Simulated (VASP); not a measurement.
# Density of states by layer: Hf(101̄0)

A slab of 12 layers with Hf(101̄0) faces, relaxed. Computed with r²SCAN in VASP (a plane-wave cutoff of 320 eV and 9 × 6 × 1 k-points). The curves give the density of states an atom of a layer. Energies come in steps of 0.2 eV.

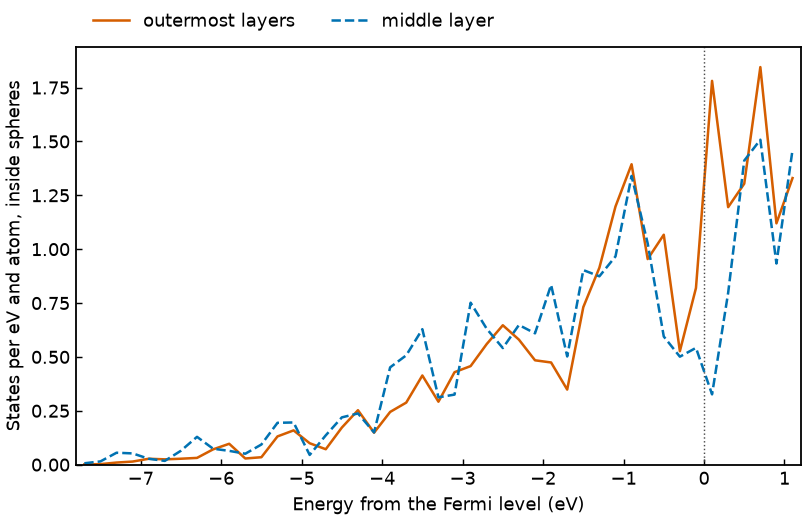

On average between 0 and 1 eV the outermost layers have 1.4 states per eV and atom, the middle layer 1.00. Between −4 and −2 eV the outermost layers have 0.44 states per eV and atom on average, the middle layer 0.54. Spin–orbit coupling is left out.

Cost of the run (VASP, SCF, r2SCAN, Hf, 12 atoms, k-mesh 9×6×1, cutoff 320 eV): 3.3 min of wall time on 4 MPI ranks of Intel Xeon Platinum 8259CL at 2.50GHz (Skylake/Cascade Lake), shared host.
